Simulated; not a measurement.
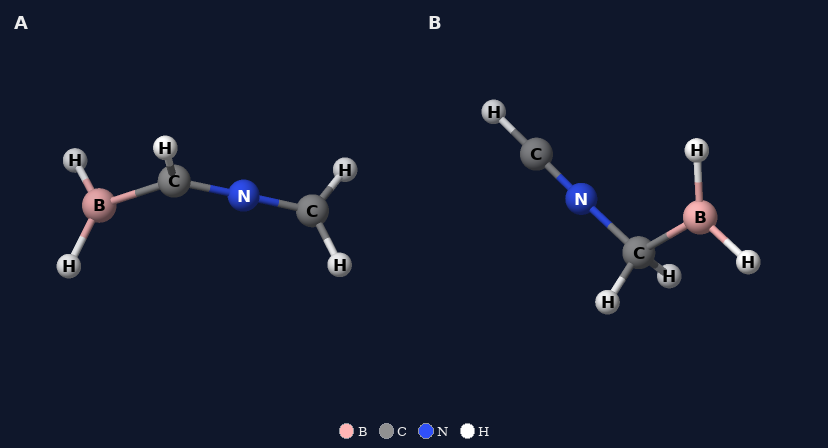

2 stationary structures of one formula. State: charge +1, singlet. Geometries: PBE0-D4/def2-TZVP. Electronic energies: RHF-CCSD(T) (frozen core)/def2-TZVPP, without zero-point energy. No frequency run is at hand to confirm each as a minimum. Each is one conformer, not always the lowest.

Rank them by energy, lowest first.

B is lowest; A lies 12.4 kJ/mol above it.

Give E(B) − E(A) in kJ/mol at these levels too: ωB97M-V/def2-TZVPP; RHF-CCSD(T) (frozen core)/def2-TZVPP; PBE-D4/def2-TZVPP; r2SCAN-D4/def2-TZVPP; PBE0-D4/def2-TZVPP; B3LYP-D4/def2-TZVPP; PBE0-D4/def2-TZVP.

```
                               level  E(B) − E(A) (kJ/mol)
                  ωB97M-V/def2-TZVPP                  −4.4
RHF-CCSD(T) (frozen core)/def2-TZVPP                 −12.4
                   PBE-D4/def2-TZVPP                 +16.0
                r2SCAN-D4/def2-TZVPP                 +10.9
                  PBE0-D4/def2-TZVPP                  +7.9
                 B3LYP-D4/def2-TZVPP                  +9.7
                   PBE0-D4/def2-TZVP                  +8.1
```

Cost: 14 timed runs behind this (inputs of 9 atoms) took 0.85 to 21 s of wall time each (median 1.5 s), on 2 threads of Intel Xeon 6975P-C. For example: PBE-D4/def2-TZVPP (2 runs), 0.85 to 0.9 s each; CCSD(T)/def2-TZVPP (2 runs), 14 to 21 s each. The times give a sense of scale, and aren't a controlled comparison. The hosts were shared, and the program was a development build.
